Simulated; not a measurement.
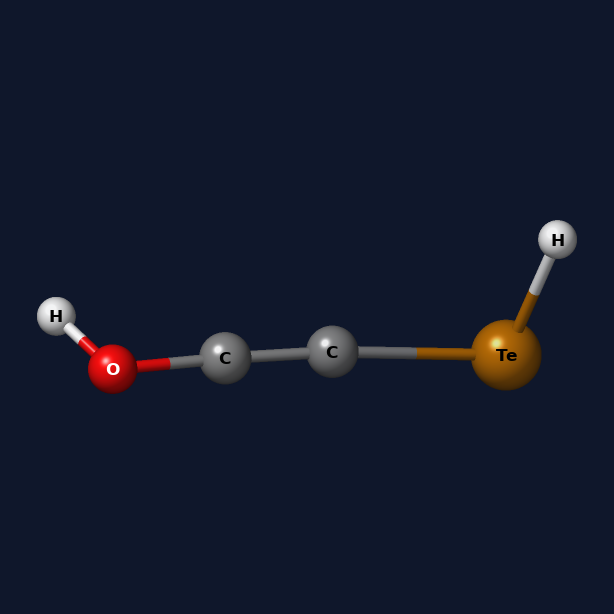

A ball-and-stick model of a molecule.

The geometry was computed by an optimisation with PBE0-D4/def2-TZVP. No frequency run is at hand to confirm it as a minimum.

Q: Give the formula.

A: C₂H₂OTe, 6 atoms: 2 carbon, 2 hydrogen, 1 oxygen and 1 tellurium.

Q: How many bonds of each kind are drawn?

A: 1 C–O, 1 C–C, 1 O–H, 1 C–Te, 1 Te–H. Sticks follow a distance rule.

The PBE0-D4/def2-TZVP run behind this (6 atoms in its input) took 21 s (wall time) on 2 threads of Arm Neoverse V2. The host was shared, so the time is rough. The program was a development build.
